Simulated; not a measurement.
# Leakage through LiH between Pd(100) and Pd(100): one more thickness

The current through thinner LiH barriers is known. What leaks through 5 layers at 0.25 V?

**Method.** Plane waves with PAW datasets, PBE; a slab with two metal leads whose outer parts are reservoirs, with density and current solved under bias (Landauer, 300 K). The LiH is strained to the lead's lattice, the interfaces are relaxed in a short slab (PBE+D3(BJ)), and bulk layers are laid on.

Results; the value marked ? is to be predicted:

| layers of LiH | cell length (Å) | drop between the leads' cuts at 0.25 V (V) | current density at 0.25 V (A/m²) |
| --- | --- | --- | --- |
| 1 | 62.34 | 0.214 | 1.36×10¹⁴ |
| 2 | 64.24 | 0.226 | 6.78×10¹³ |
| 3 | 66.19 | 0.243 | 3.02×10¹³ |
| 4 | 68.11 | 0.247 | 1.39×10¹³ |
| 5 | 70.03 | 0.248 | ? |

**Estimate by hand.**

Deep in a barrier the current should fall by a fixed factor for each layer; the steps shown give 2.0, 2.2 and 2.2 per layer. A straight line through ln J for 2, 3 and 4 layers has the slope −0.7929 per layer, a factor of 2.2; with about 1.94 Å per layer that is β = 0.41 Å⁻¹. Then J = exp(33.429 − 0.7929 × 5). Predicted: 6.25×10¹² A/m².

**The withheld run.**

6.85×10¹² A/m², so the prediction is 8.7 % too low. From 4 to 5 layers the current falls by 2.0 per layer, against the fitted 2.2.

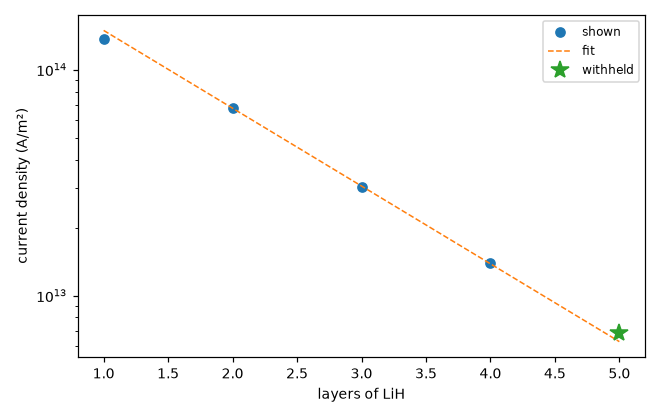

Current density against thickness.

**Limits.** On every other k-point the currents of these runs, at any bias, move by up to 3.5 %. A semilocal functional makes the barrier's gap too small; each thickness has its own relaxed interfaces.

Measured cost of this study's runs, whether or not they are used above (cutoff 420 eV), on shared hosts:

| run | level | formula | atoms | k-mesh | hardware | wall time |
| --- | --- | --- | --- | --- | --- | --- |
| relaxation of atoms | PBE+D3(BJ) | LiHPd4 | 12 | 9×9×1 | 4 threads of Arm Neoverse V2 | 62 s |
| SCF and current under bias | PBE | Li2H2Pd25 | 29 | 7×7×1 | 4 threads of Arm Neoverse V2 | 26 min |
| relaxation of atoms | PBE+D3(BJ) | LiHPd8 | 10 | 9×9×1 | 4 threads of Arm Neoverse V1 | 46 s |
| SCF and current under bias | PBE | LiHPd25 | 27 | 7×7×1 | 4 threads of Arm Neoverse V1 | 28 min |
| relaxation of atoms | PBE+D3(BJ) | Li3H3Pd8 | 14 | 9×9×1 | 4 threads of Arm Neoverse V1 | 87 s |
| SCF and current under bias | PBE | Li3H3Pd25 | 31 | 7×7×1 | 4 threads of Arm Neoverse V1 | 27 min |
| relaxation of atoms | PBE+D3(BJ) | Li5H5Pd8 | 18 | 9×9×1 | 4 threads of AMD EPYC 7R13 (Zen 3) | 2.2 min |
| SCF and current under bias | PBE | LiHPd5 | 35 | 7×7×1 | 4 threads of AMD EPYC 7R13 (Zen 3) | 23 min |
| relaxation of atoms | PBE+D3(BJ) | LiHPd2 | 16 | 9×9×1 | 4 threads of Arm Neoverse V1 | 2 min |
| SCF and current under bias | PBE | Li4H4Pd25 | 33 | 7×7×1 | 4 threads of Arm Neoverse V1 | 27 min |
